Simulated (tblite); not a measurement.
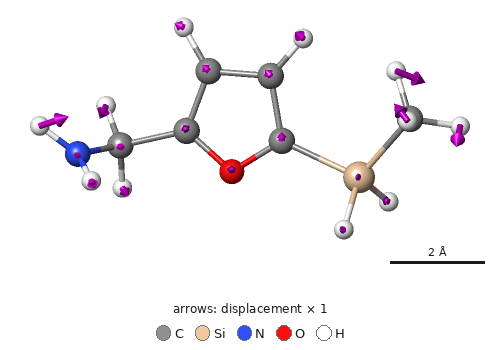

This is a relaxation of C$_{6}$H$_{11}$NOSi. The starting structure is drawn; purple arrows show the displacements, at their true length. The two geometries are superimposed by the best rigid fit.

A ball-and-stick model, seen at a tilt.

Computed with tblite, GFN2-xTB geometry optimisation, gas phase. 

Q: What happened in the run?

A: The largest move after the best rigid fit is that of an H atom, 0.75 Å. Largest moves by element: H 0.75 Å, C 0.19 Å, O 0.16 Å, N 0.11 Å, Si 0.10 Å. Near-neighbour distances that change, for instance: C–O 1.294 → 1.357 Å, C–N 1.403 → 1.459 Å, C–H 1.137 → 1.085 Å, C–Si 1.849 → 1.896 Å. Bond angles that change, for instance: H–N–H 119.5° → 107.6°, Si–C–C 123.8° → 133.9°, C–N–H 119.9° → 110.0°. Among other motions, torsion angles change about C–Si by about 40°. The energy falls by 17.8 kcal/mol in 107 geometry steps.

Time and hardware: the GFN2-xTB geometry optimisation behind this (20 atoms in its input) needed 3.1 s (wall time) on one thread of Intel Xeon at 2.5 GHz, with a peak memory of 0.18 GiB. The host was shared with other jobs.
